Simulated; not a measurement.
# How bonds meet in 85GeO₂–15Al₂O₃ (mol %) glass

An 85GeO₂–15Al₂O₃ (mol %) glass at 3.77 g/cm³. The cell comes from a melt at 4000 K, run with the pair potential of Pedone and co-workers (2006) and cooled to 300 K at 25 K/ps. After that the atoms were relaxed with PBEsol in the fixed cell. At this density PBEsol finds a pressure of −1.5 GPa: the cell would rather shrink.

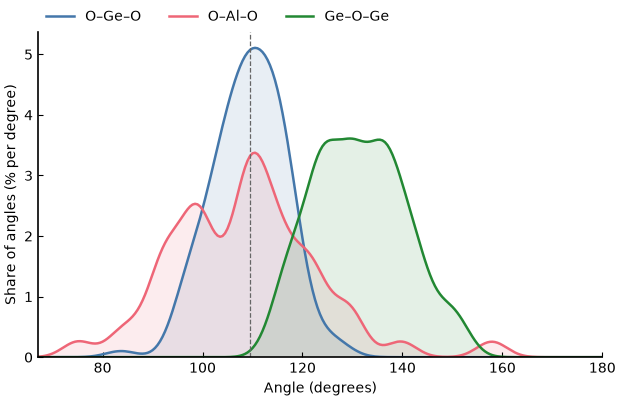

The O–Ge–O angles average 109.3° with a standard deviation of 7.1°; every Ge atom has four neighbours, and a regular tetrahedron has 109.5° (dashed). The O–Al–O angles average 108.5° with a standard deviation of 14.7°; 7 of the 8 Al atoms have four neighbours and 1 five, counted to 2.5 Å. The Ge–O–Ge angles average 131.4° with a standard deviation of 9.0°. The curves are smoothed by 3°.

Values given without a source come from calculations.

Cost of the run (relaxation of atoms, PBEsol, Al4Ge11O28, 86 atoms, k-mesh 1×1×1, cutoff 420 eV): 3.5 min of wall time on 4 threads of Arm Neoverse V1, shared host.
